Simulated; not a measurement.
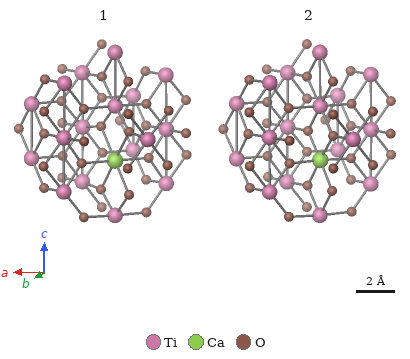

Two geometries of a defect cell of composition Ti$_{23}$CaO$_{48}$ (cell charge −1), drawn at one scale. One is the start of a relaxation, the other its converged end. The picture is a ball-and-stick view of the atoms within 5.0 Å of the atom that moves most (axes of the cell of the calculation (origin shifted)), seen from a free direction.

These are results of DFT, PBEsol, PAW, plane waves, not measurements. Settings: plane-wave cutoff 420 eV; k-point mesh 1 × 1 × 1; mesh shifted by (0.25, 0.25, 0.25); collinear spin; atoms relaxed in a fixed cell; force threshold 0.03 eV/Å; at most 80 steps.

Which geometry has the lower energy?

Structure 1 is the relaxed one. After 5 geometry steps the energy has fallen by 4.447 eV per cell of the calculation. The largest force component goes from 5.1 to 0.025 eV/Å. The largest moves, 0.28 Å, are those of O atoms. Largest moves by element: O 0.28 Å, Ti 0.07 Å, Ca 0.03 Å. The lattice vectors keep their values. Near-neighbour distances that change, for instance: Ca–O 1.902 → 2.198 Å, Ca–O 1.973 → 2.198 Å, Ca–O 1.973 → 2.145 Å, O–Ti 2.011 → 1.848 Å. Among the angles between lasting bonds that change: Ti–O–Ti 128.9° → 144.6°, Ti–O–Ti 130.0° → 145.0°, Ti–O–Ca 131.6° → 122.3°. The run took 9.1 s on 1 × NVIDIA GB200 with 8 threads of Arm Neoverse-V2, peak memory 2 GiB.

Limits of the set-up: the cell is charged, on a uniform background, and energies carry no finite-size correction.
